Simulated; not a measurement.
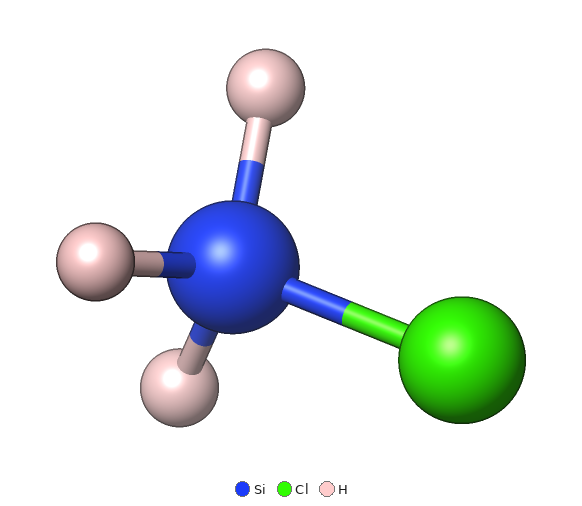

The geometry was computed by an optimisation with PBE0-D4/def2-TZVP. No frequency run is at hand to confirm it as a minimum. Method: RKS PBE0-D4/def2-TZVPPD.

Q: Give the HOMO–LUMO gap at this level.

A: 8.73 eV.

Q: What is the HOMO energy (Kohn–Sham orbital)?

A: −9.06 eV.

The PBE0-D4/def2-TZVPPD run behind this (5 atoms in its input) took 0.95 s (wall time) on 4 threads of Arm Neoverse V1. The host was shared, so the time is rough. The program was a development build.
